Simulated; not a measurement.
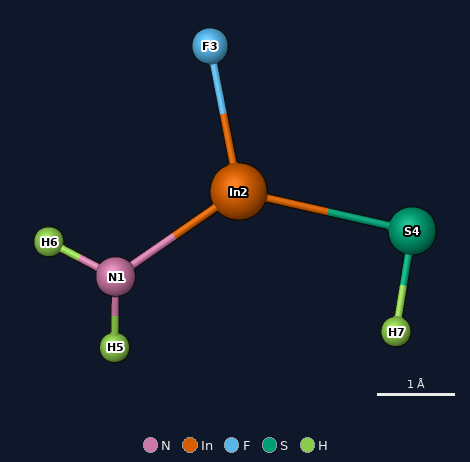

The structure as given in the input (ball-and-stick view, seen on its broad side; atoms are numbered from 1 in the order of the input). Sticks mark near contacts. Bond lengths as drawn: F–In 1.95 Å, H–N 1.01 Å, H–S 1.34 Å, In–N 2.01 Å and In–S 2.36 Å.

## Two runs on InNH3SF

System: InNH3SF.
Method of run 1: RKS PBE0-D4/def2-TZVPP.

The geometry comes from this level: PBE0-D4/def2-TZVP. Text and figures count atoms from 1; the logs count them from 0 in places.

### The input, run 1
```yaml
crystal:
  periodic: [false, false, false]
  atoms:
    - {symbol: N, position_ang: [0.915242, 1.164517, 0.241604]}
    - {symbol: In, position_ang: [0.060770, -0.648631, 0.156323]}
    - {symbol: F, position_ang: [1.227848, -2.069565, 0.806875]}
    - {symbol: S, position_ang: [-2.121591, -1.374242, -0.364353]}
    - {symbol: H, position_ang: [0.587356, 1.852664, -0.421069]}
    - {symbol: H, position_ang: [1.926149, 1.144606, 0.226691]}
    - {symbol: H, position_ang: [-2.534474, -0.137449, -0.691770]}
basis:
  gaussian: {orbitals: def2-TZVPP}
hamiltonian: {xc: pbe0, dispersion: d4}
output: {orbitals: {seedname: orbitals}}
```

Hardware: 2 CPU threads, shared host.

### Output (run 1)
```
Functional definition: PBE0
  parameter a = 0.25
  parameter kappa = 0.804
  parameter beta = 0.06672455060314922
  exchange = (1 - a)*pbe_x(kappa = kappa, mu = beta*pi^2/3) + a*exact_x
  correlation = pbe_c(beta = beta)
1284 factors; their error is unknown
mean field evaluation 1: about -20250.9584 eV, gradient 7.5e1 eV
mean field evaluation 2: about -20217.2874 eV, gradient 1.4e2 eV
mean field evaluation 4: about -20260.9912 eV, gradient 1.0e1 eV
mean field evaluation 8: about -20261.1889 eV, gradient 5.4e-2 eV
mean field evaluation 16: about -20261.2528 eV, gradient 3.3e-5 eV
mean field -20261.25278277 eV, -744.5873061966 hartree, gradient 3.3e-5 eV, S^2 0.000000; 0 other end points of the search recorded, 0 dependent functions left out
reference -20261.25282581 eV, -744.5873077782 hartree; 28, 28 occupied and 168, 168 virtual orbitals, 1284 factors
Total energy: -20261.36794256 eV, -744.5915382407 hartree
```

The input of run 2 differs as follows (lines with − go, lines with + come):
```diff
-  gaussian: {orbitals: def2-TZVPP}
+  gaussian: {orbitals: "def2-QZVPP.json"}
```

Predict how the results change.

The total energy of run 2 is 14.9 kcal/mol lower, which measures the change of settings and not a stability. The LUMO goes from −1.71 to −1.82 eV. The basis functions go from 196 to 356.

### Output (run 2)
```
Functional definition: PBE0
  parameter a = 0.25
  parameter kappa = 0.804
  parameter beta = 0.06672455060314922
  exchange = (1 - a)*pbe_x(kappa = kappa, mu = beta*pi^2/3) + a*exact_x
  correlation = pbe_c(beta = beta)
1420 factors; their error is unknown
mean field evaluation 1: about -20251.0758 eV, gradient 7.7e1 eV
mean field evaluation 2: about -20214.9993 eV, gradient 1.4e2 eV
mean field evaluation 4: about -20261.6295 eV, gradient 1.1e1 eV
mean field evaluation 8: about -20261.8390 eV, gradient 6.8e-2 eV
mean field evaluation 16: about -20261.8976 eV, gradient 5.0e-5 eV
mean field -20261.89757333 eV, -744.6110018126 hartree, gradient 5.0e-5 eV, S^2 0.000000; 0 other end points of the search recorded, 0 dependent functions left out
reference -20261.89761232 eV, -744.6110032454 hartree; 28, 28 occupied and 328, 328 virtual orbitals, 1420 factors
Total energy: -20262.01272907 eV, -744.6152337079 hartree
```

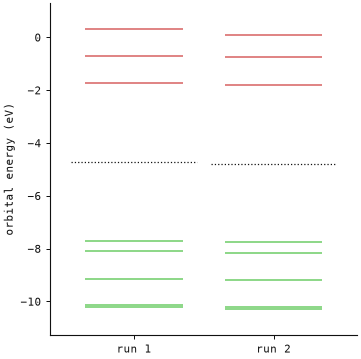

The five highest filled and three lowest empty orbital energies of the two runs; the dotted lines part filled from empty levels. The HOMO–LUMO gap is 6.00 eV in run 1 and 5.94 eV in run 2.

### The two runs side by side

| quantity | run 1 | run 2 |
| --- | --- | --- |
| outcome | converged | converged |
| total energy (hartree) | −744.591538 | −744.615234 |
| HOMO (eV) | −7.72 | −7.76 |
| LUMO (eV) | −1.71 | −1.82 |
| basis functions | 196 | 356 |
| wall time (shared host) | 6 s | 23 s |
